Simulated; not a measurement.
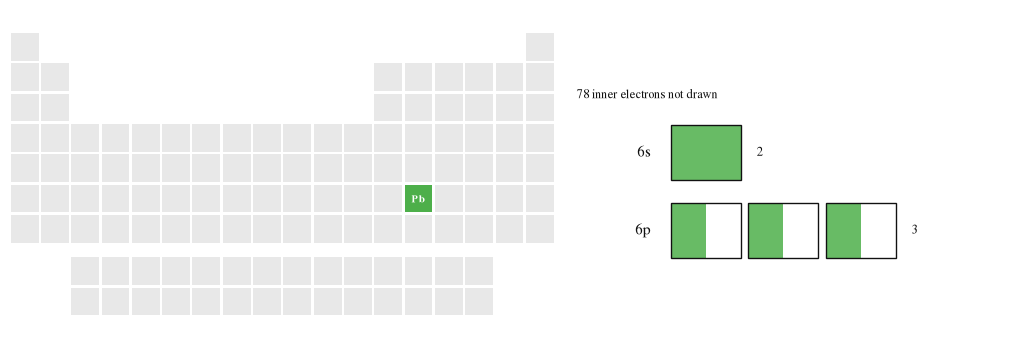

Left, the place of lead in the periodic table; right, the outer shells as the input fills them: a box for each of the 2l + 1 orbitals, shaded by the share of the shell that is filled, with the electron count at the right.

# Atomic calculation for Pb⁻

Pb⁻, configuration [Hg] 6p3. Level asked for: scalar-relativistic Kohn-Sham, PBEsol, spin-polarised, spherical densities, point nucleus (a radial solver).

Input:
```
Z 82
configuration [Hg] 6p3
relativity scalar-relativistic
functional pbe_sol,pbe_sol
spin polarised
nucleus point
c 137.035999084
```

Energies in input and log are in hartree, lengths in bohr.

Log:
```
1s      1   1.0000       -3237.74608717
2s      1   1.0000        -578.97070839
2p      1   3.0000        -496.56466049
3s      1   1.0000        -138.84344803
3p      1   3.0000        -115.22195416
3d      1   5.0000         -91.14377488
4s      1   1.0000         -31.28619575
4p      1   3.0000         -23.54630585
4d      1   5.0000         -14.59566250
4f      1   7.0000          -4.71118236
5s      1   1.0000          -5.12519198
5p      1   3.0000          -2.97981674
5d      1   5.0000          -0.60703665
6s      1   1.0000          -0.29551264
6p      1   3.0000          -0.00216566
1s      2   1.0000       -3237.74533021
2s      2   1.0000        -578.97053229
2p      2   3.0000        -496.56422174
3s      2   1.0000        -138.84305733
3p      2   3.0000        -115.22150757
3d      2   5.0000         -91.14340849
4s      2   1.0000         -31.28556791
4p      2   3.0000         -23.54561442
4d      2   5.0000         -14.59487783
4f      2   7.0000          -4.71027660
5s      2   1.0000          -5.12354623
5p      2   3.0000          -2.97819979
5d      2   5.0000          -0.59948861
6s      2   1.0000          -0.25433217
6p      2   0.0000          -0.23180582
Etot -20876.389404859823
Ekin 23603.053375270327
Encl -52159.39771083269
Eh 8061.012910283222
Exc -381.05797958068536
err 0.08931049335482741
it 170
```

Outcome:

- outcome: not converged
- total energy: −20876.3894 hartree
- kinetic energy: 23603.0534 hartree
- electron–nucleus energy: −52159.3977 hartree
- Hartree energy: 8061.0129 hartree
- exchange–correlation energy: −381.057980 hartree
- SCF iterations: 170
- hardware: 1 CPU thread, shared host
- wall time: 3.6 s

Diagnosis:

The run did not meet its convergence test in 170 iterations, so its last values are not results.
